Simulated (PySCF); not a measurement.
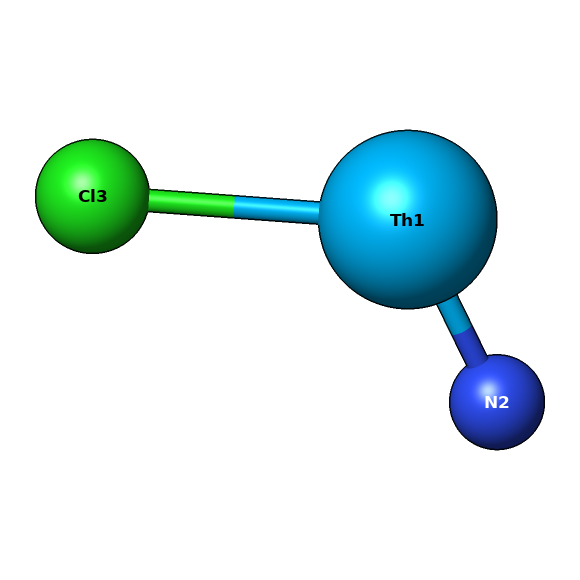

Every bond is drawn as one stick. Charge 0, singlet. The computed structure is the end point of a PBE0/RSC97/def2-SVP with core potentials optimisation. Level of theory: PBE0/RSC97/def2-SVP, core potentials on Th (PySCF 2.14.0).

List the Mayer bond orders of Th1–N2, Th1–Cl3.

| bond | Mayer order | length (Å) |
| --- | --- | --- |
| Th1–N2 | 3.13 | 1.801 |
| Th1–Cl3 | 1.27 | 2.656 |

The search tried a few shapes and spins; others may lie lower.

Timing: the PySCF run behind this (3 atoms in its input) took 41 s of wall time on 4 threads (processor not recorded).
